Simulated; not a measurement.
# Dielectric response of LiF (001) films

Wanted: ε of rocksalt LiF (001) by finite fields on slabs, and the band edges against the vacuum where run.

Program: an electronic-structure code. Level of theory: plane-wave DFT, PBE, built-in PAW, in the first sound run; inputs show where later runs differ. Results are calculated unless marked as measured.

### Step 1. The starting structure

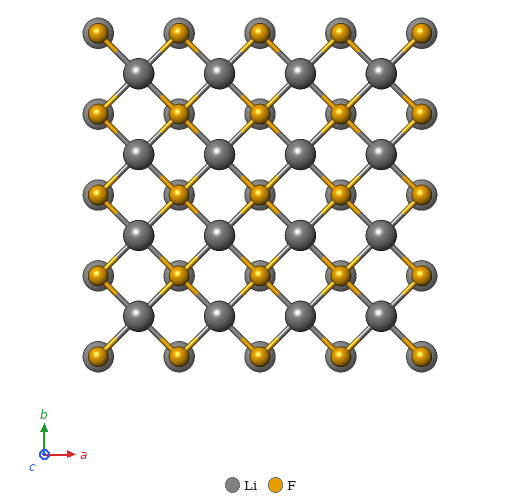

The starting structure, seen from above (lithium grey, fluorine orange). 4×4×1 cells are drawn. Some periodic images of atoms are drawn too.

The cell holds 6 atoms: 3 Li and 3 F. Its edges and angles: a = 2.850 Å, b = 2.850 Å, c = 22.030 Å, α = 90.0°, β = 90.0°, γ = 90.0°. It derives from LiF (rocksalt LiF). Vacuum lies along c.

### Step 2. Relaxation, 6 atoms, units 3

The structure is relaxed first, because levels and dipoles at a surface follow the positions of the outer atoms.

input.yaml reads:

```yaml
crystal:
  lattice:
    - [2.84964033, 0.0, 0.0]
    - [0.0, 2.84964033, 0.0]
    - [0.0, 0.0, 22.03]
  atoms:
    - { symbol: Li, position: [0.5, 0.5, 0.4085338175] }
    - { symbol: F, position: [0.0, 0.0, 0.4085338175] }
    - { symbol: Li, position: [0.0, 0.0, 0.5] }
    - { symbol: F, position: [0.5, 0.5, 0.5] }
    - { symbol: Li, position: [0.5, 0.5, 0.5914661825] }
    - { symbol: F, position: [0.0, 0.0, 0.5914661825] }
kpoints:
  mp_grid: { grid: [10, 10, 1] }
hamiltonian:
  xc: pbe
scf:
  occupations: { method: fixed }
  convergence: { dr2_threshold: 1.0e-09 }
efield:
  axis: 3
  dipole_correction: true
  ramp_position: 0.97
  ramp_width: 0.06
relax:
  f_tol: 0.003
  max_steps: 100
output:
  write_potential: true
  write_density: true
  volumetric_format: npy
```

On the command line:

```bash
> dft run input.yaml --threads 4 --pin off --max-ram 16384MiB --backend cpu --events-out ev --progress --plain --runs-dir out
```

Numbers of over 12 decimals in the logs are rounded to 6 here.

What it wrote:

```text
Engine: dft, aarch64-unknown-linux-gnu
Pseudopotentials: kind: paw
Pseudopotential: Li, paw, valence charge 3, recommended cutoff 420 eV (normal), Li.paw
Pseudopotential: F, paw, valence charge 7, recommended cutoff 420 eV (normal), F.paw
Functional definition: PBE
  parameter kappa = 0.804
  parameter beta = 0.066725
  exchange = pbe_x(kappa = kappa, mu = beta*pi^2/3)
  correlation = pbe_c(beta = beta)
Crystal: 6 atoms, lattice volume = 178.894 Å³
Basis set: ecut = 420 eV, 3509 PW (Γ), exchange–correlation on 40×40×300 points (8 copies of the dense FFT grid, shifted against one another)
Bands: 21, of which v1, the nominal top of the filled ones, is band 15 counted from 1 (14 counted from 0)
Symmetry: 8 space group operations
k-points: 21 of 100
Non-local potential: Li, projectors of the file, l = 0: 3, l = 1: 2, l = 2: 1
Non-local potential: F, projectors of the file, l = 0: 2, l = 1: 2, l = 2: 1
PAW form: soft (Blöchl's): semilocal exchange-correlation on the pseudo side does not see the compensation charge
PAW one-centre angular grid: Li, 110 points (default); XC on 64 Gauss nodes
PAW one-centre angular grid: F, 110 points (default); XC on 64 Gauss nodes
Initial density: superposition of atomic densities (neutral atoms: chi_scale 0, normalization atom), corrected by the library's trained network
Initial wavefunctions: pseudopotential atomic-orbital guess
Functional: x = pbe(κ = 0.804, μ = 0.219515), c = pbe(β = 0.066725)
SCF iter   1: F=—  HF=-3048.204734 eV  |F-HF|=—  |Δ(HF+E_count)|=         —  Δρ=5.25e-4  dr2=5.48e-4  ethr=1.77e-3  p=0.000 e·Å  D=7.29e-14 V/Å  ΔV_dip=-0.00 eV  dr2_dipole=3.62e-11  V_vac-E_F(+/−)=7.39/7.39 eV  ⟨swp⟩=5.0  Hψ=1867  notcnv=0  defer=78
efield: sawtooth ramp at fractional position 0.9700 (set: `efield.ramp_position`, or a place that a band, a saddle search or an elastic batch's reference lends), width 0.0600; the density the first Hamiltonian is built on has a dipole p = 0.000 e·Å; the dipole correction subtracts the counter field D = 7.29e-14 V/Å, which shifts the + side's vacuum level by -0.00 eV against the − side's; the planar-averaged density in the ramp window peaks in size at 4.1e-6 e/Å³
preconditioner: auto → none  [insulator: Δε(μ)=6.384 eV  Ē_g=16.079 eV  n_scr=14 (ndim 8)  ℏωp=13.6 eV  f_vac=0.688  ε∞_Penn≈1.7]
SCF iter   2: F=—  HF=-3048.205326 eV  |F-HF|=—  |Δ(HF+E_count)|=   5.91e-4  Δρ=3.85e-4  dr2=1.77e-4  ethr=1.83e-6  p=0.000 e·Å  D=4.28e-6 V/Å  ΔV_dip=-0.00 eV  dr2_dipole=5.22e-11  V_vac-E_F(+/−)=7.31/7.31 eV  ⟨swp⟩=3.9  Hψ=1113  notcnv=0  defer=84  κ⁻¹=1.0e0(r=1)
density mixer auto → broyden: gapped, with few screened modes (density of states about μ 0.00 of a free-electron gas's, 14 screened modes)
SCF iter   3: F=—  HF=-3048.205485 eV  |F-HF|=—  |Δ(HF+E_count)|=   1.59e-4  Δρ=1.20e-4  dr2=3.25e-5  ethr=5.92e-7  p=0.000 e·Å  D=1.84e-7 V/Å  ΔV_dip=-0.00 eV  dr2_dipole=3.63e-13  V_vac-E_F(+/−)=7.29/7.29 eV  ⟨swp⟩=2.5  Hψ=715  notcnv=0  defer=84  κ⁻¹=8.4e-2(r=2)
SCF iter   4: F=—  HF=-3048.205649 eV  |F-HF|=—  |Δ(HF+E_count)|=   1.64e-4  Δρ=4.18e-5  dr2=1.97e-6  ethr=1.08e-7  p=-0.000 e·Å  D=-1.50e-6 V/Å  ΔV_dip=0.00 eV  dr2_dipole=4.53e-12  V_vac-E_F(+/−)=7.26/7.26 eV  ⟨swp⟩=3.3  Hψ=691  notcnv=0  defer=84  κ⁻¹=1.9e-3(r=3)
SCF iter   5: F=—  HF=-3048.205653 eV  |F-HF|=—  |Δ(HF+E_count)|=   4.64e-6  Δρ=1.87e-5  dr2=3.49e-7  ethr=6.57e-9  p=0.000 e·Å  D=6.44e-7 V/Å  ΔV_dip=-0.00 eV  dr2_dipole=8.77e-13  V_vac-E_F(+/−)=7.25/7.25 eV  ⟨swp⟩=2.1  Hψ=738  notcnv=0  defer=84  κ⁻¹=2.0e-4(r=4)
SCF iter   6: F=—  HF=-3048.205653 eV  |F-HF|=—  |Δ(HF+E_count)|=   8.65e-8  Δρ=7.39e-6  dr2=5.14e-8  ethr=1.16e-9  p=0.000 e·Å  D=2.83e-7 V/Å  ΔV_dip=-0.00 eV  dr2_dipole=1.63e-13  V_vac-E_F(+/−)=7.25/7.25 eV  ⟨swp⟩=2.0  Hψ=585  notcnv=0  defer=84  κ⁻¹=1.7e-5(r=5)
SCF iter   7: F=—  HF=-3048.205653 eV  |F-HF|=—  |Δ(HF+E_count)|=   5.07e-9  Δρ=1.28e-6  dr2=1.02e-9  ethr=1.71e-10  p=0.000 e·Å  D=2.24e-9 V/Å  ΔV_dip=-0.00 eV  dr2_dipole=6.59e-19  V_vac-E_F(+/−)=7.25/7.25 eV  ⟨swp⟩=2.0  Hψ=652  notcnv=0  defer=84  κ⁻¹=3.8e-6(r=6)
SCF iter   8: F=-3048.205653 eV  HF=-3048.205653 eV  |F-HF|=1.15e-10  |Δ(HF+E_count)|=   2.34e-9  Δρ=6.42e-7  dr2=4.59e-10  ethr=3.33e-12  p=-0.000 e·Å  D=-2.10e-8 V/Å  ΔV_dip=0.00 eV  dr2_dipole=9.01e-16  V_vac-E_F(+/−)=7.25/7.25 eV  ⟨swp⟩=7.0  Hψ=2191  notcnv=0
SCF 1 converged in 8 iterations: F = -3048.205653 eV  dr2 = 4.59e-10
  greatest PAW one-centre occupation: 1.000 electrons in one spin orbital (limit 2), on the Li atom at site 2 (counted from 0), in its partial waves of l = 0
relax step   1: F+E_penalty+E_count = -3048.20565311 eV  Δ(F+E_penalty+E_count) = +0.000e0 eV  max|allowed force component| = 3.638e-1 eV/Å  Δτ_max = 0.0000 Å  (8 SCF iters, accepted)
Initial density: handed on by an earlier stage of this run
Initial wavefunctions: those handed on with the density
iter 1 solved again at ethr=3.92e-5 eV; its pass at ethr=3.10e-3 eV (dr2=1.18e-2 eV) is discarded
SCF iter   1: F=—  HF=-3048.230491 eV  |F-HF|=—  |Δ(HF+E_count)|=         —  Δρ=1.23e-3  dr2=1.15e-2  ethr=3.92e-5  p=-0.000 e·Å  D=-2.10e-8 V/Å  ΔV_dip=0.00 eV  dr2_dipole=8.02e-15  V_vac-E_F(+/−)=7.28/7.28 eV  ⟨swp⟩=2.4  Hψ=1606  notcnv=0  defer=80
efield: sawtooth ramp at fractional position 0.9700 (set: `efield.ramp_position`, or a place that a band, a saddle search or an elastic batch's reference lends), width 0.0600; the density the first Hamiltonian is built on has a dipole p = -0.000 e·Å; the dipole correction subtracts the counter field D = -2.10e-8 V/Å, which shifts the + side's vacuum level by +0.00 eV against the − side's; the planar-averaged density in the ramp window peaks in size at 1.8e-6 e/Å³
preconditioner: auto → none  [insulator: Δε(μ)=6.681 eV  Ē_g=16.215 eV  n_scr=14 (ndim 8)  ℏωp=13.6 eV  f_vac=0.686  ε∞_Penn≈1.7]
SCF iter   2: F=—  HF=-3048.225552 eV  |F-HF|=—  |Δ(HF+E_count)|=   4.94e-3  Δρ=4.16e-4  dr2=1.96e-4  ethr=3.84e-5  p=0.000 e·Å  D=4.27e-8 V/Å  ΔV_dip=-0.00 eV  dr2_dipole=9.25e-16  V_vac-E_F(+/−)=7.51/7.51 eV  ⟨swp⟩=3.2  Hψ=670  notcnv=0  defer=84  κ⁻¹=1.0e0(r=1)
density mixer auto → broyden: gapped, with few screened modes (density of states about μ 0.00 of a free-electron gas's, 14 screened modes)
SCF iter   3: F=—  HF=-3048.225547 eV  |F-HF|=—  |Δ(HF+E_count)|=   5.50e-6  Δρ=1.96e-4  dr2=3.90e-5  ethr=6.55e-7  p=0.000 e·Å  D=2.06e-8 V/Å  ΔV_dip=-0.00 eV  dr2_dipole=6.82e-16  V_vac-E_F(+/−)=7.53/7.53 eV  ⟨swp⟩=3.0  Hψ=763  notcnv=0  defer=84  κ⁻¹=2.9e-2(r=2)
[...]
SCF iter   5: F=—  HF=-3048.228182 eV  |F-HF|=—  |Δ(HF+E_count)|=   6.31e-7  Δρ=7.35e-6  dr2=5.29e-8  ethr=2.01e-9  p=-0.000 e·Å  D=-3.04e-9 V/Å  ΔV_dip=0.00 eV  dr2_dipole=8.26e-16  V_vac-E_F(+/−)=7.66/7.66 eV  ⟨swp⟩=2.1  Hψ=652  notcnv=0  defer=76  κ⁻¹=5.3e-5(r=4)
SCF iter   6: F=—  HF=-3048.228182 eV  |F-HF|=—  |Δ(HF+E_count)|=   3.31e-8  Δρ=1.83e-6  dr2=2.87e-9  ethr=1.76e-10  p=-0.000 e·Å  D=-1.56e-8 V/Å  ΔV_dip=0.00 eV  dr2_dipole=5.05e-17  V_vac-E_F(+/−)=7.65/7.65 eV  ⟨swp⟩=2.3  Hψ=631  notcnv=0  defer=76  κ⁻¹=4.0e-7(r=5)
SCF iter   7: F=—  HF=-3048.228182 eV  |F-HF|=—  |Δ(HF+E_count)|=   2.19e-9  Δρ=9.01e-7  dr2=1.24e-9  ethr=3.33e-12  p=-0.000 e·Å  D=-2.57e-8 V/Å  ΔV_dip=0.00 eV  dr2_dipole=5.46e-17  V_vac-E_F(+/−)=7.65/7.65 eV  ⟨swp⟩=7.2  Hψ=2234  notcnv=0  κ⁻¹=1.9e-8(r=6)
SCF iter   8: F=-3048.228182 eV  HF=-3048.228182 eV  |F-HF|=1.19e-10  |Δ(HF+E_count)|=  4.48e-10  Δρ=3.96e-7  dr2=2.10e-10  ethr=3.33e-12  p=-0.000 e·Å  D=-2.27e-8 V/Å  ΔV_dip=0.00 eV  dr2_dipole=9.50e-18  V_vac-E_F(+/−)=7.66/7.65 eV  ⟨swp⟩=6.6  Hψ=1966  notcnv=0
SCF 3 converged in 8 iterations: F = -3048.228182 eV  dr2 = 2.10e-10
  greatest PAW one-centre occupation: 1.000 electrons in one spin orbital (limit 2), on the Li atom at site 4 (counted from 0), in its partial waves of l = 0
relax step   3: F+E_penalty+E_count = -3048.22818164 eV  Δ(F+E_penalty+E_count) = -2.625e-3 eV  max|allowed force component| = 1.391e-2 eV/Å  Δτ_max = 0.0170 Å  (8 SCF iters, accepted)
SCF iter   1: F=—  HF=-3048.228528 eV  |F-HF|=—  |Δ(HF+E_count)|=         —  Δρ=4.13e-4  dr2=5.13e-4  ethr=5.49e-5  p=-0.000 e·Å  D=-2.27e-8 V/Å  ΔV_dip=0.00 eV  dr2_dipole=3.30e-16  V_vac-E_F(+/−)=7.65/7.65 eV  ⟨swp⟩=3.1  Hψ=1046  notcnv=0  defer=84
efield: sawtooth ramp at fractional position 0.9700 (set: `efield.ramp_position`, or a place that a band, a saddle search or an elastic batch's reference lends), width 0.0600; the density the first Hamiltonian is built on has a dipole p = -0.000 e·Å; the dipole correction subtracts the counter field D = -2.27e-8 V/Å, which shifts the + side's vacuum level by +0.00 eV against the − side's; the planar-averaged density in the ramp window peaks in size at 1.8e-6 e/Å³
preconditioner: auto → none  [insulator: Δε(μ)=6.776 eV  Ē_g=16.387 eV  n_scr=14 (ndim 8)  ℏωp=13.6 eV  f_vac=0.684  ε∞_Penn≈1.7]
SCF iter   2: F=—  HF=-3048.228354 eV  |F-HF|=—  |Δ(HF+E_count)|=   1.74e-4  Δρ=1.27e-4  dr2=2.85e-5  ethr=1.71e-6  p=-0.000 e·Å  D=-9.74e-9 V/Å  ΔV_dip=0.00 eV  dr2_dipole=8.82e-15  V_vac-E_F(+/−)=7.66/7.66 eV  ⟨swp⟩=2.1  Hψ=818  notcnv=0  defer=84  κ⁻¹=1.0e0(r=1)
density mixer auto → broyden: gapped, with few screened modes (density of states about μ 0.00 of a free-electron gas's, 14 screened modes)
SCF iter   3: F=—  HF=-3048.228353 eV  |F-HF|=—  |Δ(HF+E_count)|=   1.80e-7  Δρ=6.27e-5  dr2=4.85e-6  ethr=9.49e-8  p=0.000 e·Å  D=6.75e-8 V/Å  ΔV_dip=-0.00 eV  dr2_dipole=6.76e-16  V_vac-E_F(+/−)=7.65/7.65 eV  ⟨swp⟩=2.0  Hψ=640  notcnv=0  defer=66  κ⁻¹=2.7e-2(r=2)
SCF iter   4: F=—  HF=-3048.228356 eV  |F-HF|=—  |Δ(HF+E_count)|=   2.98e-6  Δρ=2.60e-5  dr2=6.67e-7  ethr=1.62e-8  p=0.000 e·Å  D=4.80e-8 V/Å  ΔV_dip=-0.00 eV  dr2_dipole=1.63e-15  V_vac-E_F(+/−)=7.65/7.65 eV  ⟨swp⟩=2.0  Hψ=678  notcnv=0  defer=73  κ⁻¹=9.9e-3(r=3)
SCF iter   5: F=—  HF=-3048.228355 eV  |F-HF|=—  |Δ(HF+E_count)|=   1.22e-6  Δρ=4.92e-6  dr2=1.77e-8  ethr=2.22e-9  p=0.000 e·Å  D=1.77e-8 V/Å  ΔV_dip=-0.00 eV  dr2_dipole=4.75e-17  V_vac-E_F(+/−)=7.65/7.65 eV  ⟨swp⟩=2.0  Hψ=620  notcnv=0  defer=46  κ⁻¹=1.4e-4(r=4)
SCF iter   6: F=—  HF=-3048.228355 eV  |F-HF|=—  |Δ(HF+E_count)|=   6.95e-9  Δρ=1.62e-6  dr2=2.66e-9  ethr=5.90e-11  p=0.000 e·Å  D=1.03e-8 V/Å  ΔV_dip=-0.00 eV  dr2_dipole=1.07e-16  V_vac-E_F(+/−)=7.65/7.65 eV  ⟨swp⟩=2.1  Hψ=648  notcnv=0  defer=47  κ⁻¹=3.8e-5(r=5)
SCF iter   7: F=-3048.228355 eV  HF=-3048.228355 eV  |F-HF|=1.69e-10  |Δ(HF+E_count)|=  2.79e-10  Δρ=4.88e-7  dr2=1.08e-10  ethr=3.33e-12  p=0.000 e·Å  D=3.84e-9 V/Å  ΔV_dip=-0.00 eV  dr2_dipole=3.07e-19  V_vac-E_F(+/−)=7.65/7.65 eV  ⟨swp⟩=7.1  Hψ=2146  notcnv=0
SCF 4 converged in 7 iterations: F = -3048.228355 eV  dr2 = 1.08e-10
relax step   4: F+E_penalty+E_count = -3048.22835514 eV  Δ(F+E_penalty+E_count) = -1.735e-4 eV  max|allowed force component| = 1.258e-3 eV/Å  Δτ_max = 0.0088 Å  (7 SCF iters, accepted)
NSCF: frozen V_eff on 21 k-points
the band table was solved once a step of the walk had ended and its energy, with any forces and stress, was formed, with the checks that follow a solve (3336 applications of the Hamiltonian). They found nothing against the state; the energy, forces and stress were not computed again (output.eigenvalues in the input reference)
WARN: The output density's exchange-correlation potential varies sharply where the density is thin. Do not read a vacuum level from v_tot or v_xc, or from such a field of the output density. On a cell that repeats whose density bears no net charge and no dipole along the vacuum's axis use v_es (v_loc + v_h of the components); under efield.dipole_correction with no amplitude use v_es + v_field, which holds any externa [...]
SCF converged after 7 iterations
Stability not checked: this state was not tested for a lower state beside it, because the mixer in use, unlike msr1, does not test its closes by its own steps (another_mixer; see scf.mixing.algorithm and scf.lower_state_search)
Free energy (F): -3048.228355 eV
Harris-Foulkes:  -3048.228355 eV  (|F-HF|=1.69e-10)
Internal energy: -3048.228355 eV  (E = F + TS)
E sigma→0 (E₀):  -3048.228355 eV
Fermi energy:    -5.245711 eV
Dipole field:    D = 0.000000 V/Å  (p = 0.000000 e·Å, saw-weighted, corrected)
Work function:   Φ+ = 7.6475 eV   Φ− = 7.6475 eV
Levels:          The Fermi level and band energies are counted from a zero that moves with the ramp; work functions are not
--- Per-component energies (eV) ---
  E_band       = -539.762579
  E_kinetic    = 689.203329
  E_local      = -21727.356624  (includes V_loc(G=0)·N_el)
  E_nonlocal   = 120.797766
  E_hartree    = 10483.320836
  E_xc         = -274.695223
  E_vxc        = -352.260599  (∫ρ·V_xc dr)
  E_paw        = -665.040967  (= ΣΔE_a)
  E_vpaw       = -236.794616  (= ΣTr[D̂ρ^β])
  E_aug_tail   = 0.006547  (compensation charges beyond the density's cutoff)
  E_efield     = 0.000000  (sawtooth field / dipole correction)
  E_vefield    = 0.000000  (∫n·V_field dr)
  E_ewald      = 8325.535981
  E_smearing   = -0.000000  (= −TS)
  E_closure    = 0.000000  (closes the sum)
  Σ components = -3048.228355   (vs F -3048.228355, Δ=0.00e0)
--- Forces (eV/Å), atoms counted from 1 ---
  atom   1  Li    -0.00000000     0.00000000     0.00125823
  atom   2  F      0.00000000     0.00000000    -0.00036057
  atom   3  Li     0.00000000     0.00000000    -0.00000000
  atom   4  F      0.00000000     0.00000000    -0.00000001
  atom   5  Li     0.00000000     0.00000000    -0.00125828
  atom   6  F      0.00000000     0.00000000     0.00036062
  max |Σ_I F_I| component: 1.94e-9 eV/Å
--- Band table (eV; the first three rows and the last of 21) ---
  k-point 0: bands = [... 11 lower, -5.5297, -5.5297, -5.3635, -5.3635, 1.5800, 1.6432, 2.5930, 3.2763, ... 2 higher]
  k-point 1: bands = [... 11 lower, -5.5169, -5.5035, -5.4532, -5.3499, 1.7663, 1.8129, 2.7793, 3.4544, ... 2 higher]
  k-point 2: bands = [... 11 lower, -5.7894, -5.4632, -5.4339, -5.3163, 2.3058, 2.3138, 3.3337, 3.9833, ... 2 higher]
  k-point 20: bands = [... 11 lower, -6.5963, -6.4120, -5.6712, -5.5831, 9.0438, 9.0608, 9.2984, 9.2984, ... 2 higher]
--- Relaxed structure (4 steps of the walk, 4 accepted, 0 SCFs on fresh bases) ---
  F+E_penalty+E_count = -3048.22835514 eV   max|allowed force component| = 1.258e-3 eV/Å
  atoms:
    - { symbol: Li, position: [0.5, 0.5, 0.409153] }
    - { symbol: F, position: [0, 0.0, 0.406162] }
    - { symbol: Li, position: [0, 0.0, 0.500000] }
    - { symbol: F, position: [0.5, 0.5, 0.500000] }
    - { symbol: Li, position: [0.5, 0.5, 0.590847] }
    - { symbol: F, position: [0, 0.0, 0.593838] }
```

It took 7.2 s on 4 threads of Arm Neoverse V1, shared host; peak memory 0.42 GiB.

Step by step:

```
step  energy less that of the first step (eV)  largest force component (eV/Å)
   1                                   0.0000                          0.3638
   2                                  -0.0199                          0.1269
   3                                  -0.0225                          0.0139
   4                                  -0.0227                          0.0013
```

Forces are held to the 8 operations that the run works with; a distortion that breaks them can't arise in this run.

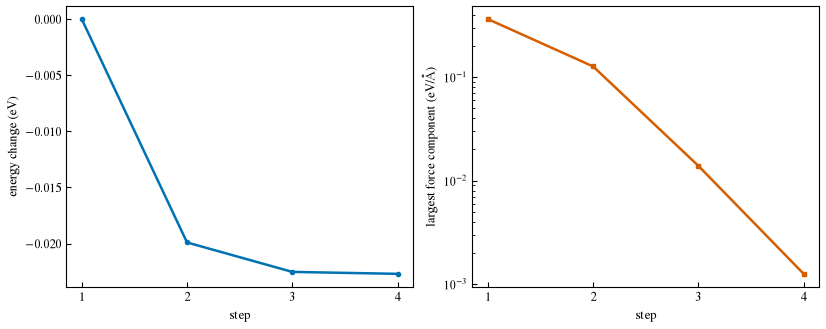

Energy and largest force along the relaxation.

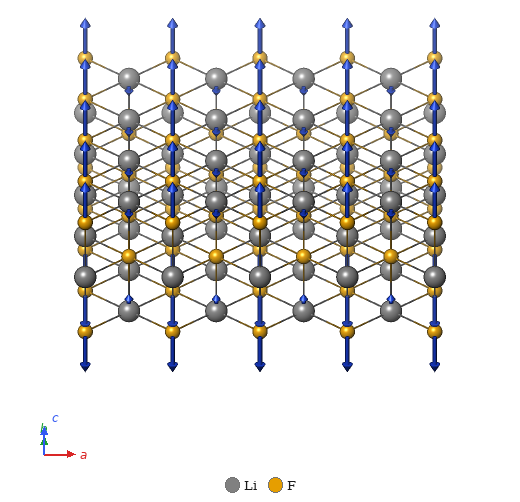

Displacements in the relaxation, exaggerated; the longest in the cell stands for 0.05 Å. 4×4×1 cells are drawn. Some periodic images of atoms are drawn too.

The atoms that moved most (Å):

```
atom     dx     dy      dz  length
  F2  0.000  0.000  -0.052   0.052
  F6  0.000  0.000   0.052   0.052
 Li1  0.000  0.000   0.014   0.014
 Li5  0.000  0.000  -0.014   0.014
```

The relaxed structure:

```cif
data_structure
_symmetry_space_group_name_H-M 'P 1'
_symmetry_Int_Tables_number 1
_cell_length_a 2.8496
_cell_length_b 2.8496
_cell_length_c 22.0300
_cell_angle_alpha 90.000
_cell_angle_beta 90.000
_cell_angle_gamma 90.000
_cell_volume 178.89
loop_
_atom_site_label
_atom_site_type_symbol
_atom_site_fract_x
_atom_site_fract_y
_atom_site_fract_z
_atom_site_occupancy
Li1 Li 0.50000 0.50000 0.40915 1
F2 F 0.00000 0.00000 0.40616 1
Li3 Li 0.00000 0.00000 0.50000 1
F4 F 0.50000 0.50000 0.50000 1
Li5 Li 0.50000 0.50000 0.59085 1
F6 F 0.00000 0.00000 0.59384 1
```

This step gave:

```yaml
gap_on_the_k_mesh: 6.826 eV
dipole_along_the_normal: 4.58e-9 e·Å
ionisation_energy_upper_face: 7.648 eV
electron_affinity_upper_face: 0.8218 eV
```

Running mean over 2.015 Å of the planar mean; the ramp of the sawtooth is left out. Electron's electrostatic potential energy less the highest filled level against z:

```
z (Å)  electron's electrostatic potential energy less the highest filled level (eV)
    3                                                                          7.65
    4                                                                          7.65
    5                                                                          7.65
    6                                                                          7.64
    7                                                                          7.51
    8                                                                          3.99
    9                                                                         0.819
   10                                                                         0.731
   11                                                                         0.504
   12                                                                         0.725
   13                                                                         0.805
   14                                                                          3.79
   15                                                                          7.50
   16                                                                          7.64
   17                                                                          7.65
   18                                                                          7.65
   19                                                                          7.65
```

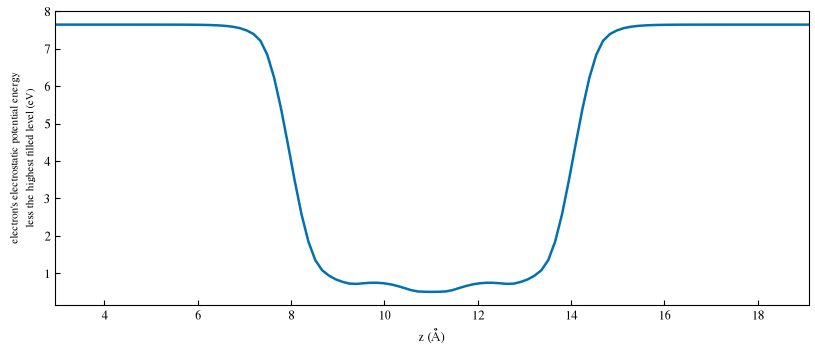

Electron's electrostatic potential energy less the highest filled level against z.

The relaxation took 4 steps and lowered the energy by 0.023 eV; the largest force on the free atoms ends at 0.0013 eV/Å.

The gap is 6.83 eV, with the valence edge 7.65 eV and the conduction edge 0.82 eV under the upper vacuum level.

[end of part 1 of 7]

[Logs are printed without paths, hosts, clocks, repeated set-up lines and the standing remarks that a program may print on its own settings, such as how far it seeks lower states.]

[Hosts, paths, dates, database ids (printed as entryN), source tags and the programs' standing remarks are cut or masked in the printed files.]

[Maps of the electrostatic potential energy from the program leave out the sawtooth potential of an applied field or a dipole correction, so their vacuum need not be flat; planar profiles and work functions include it.]
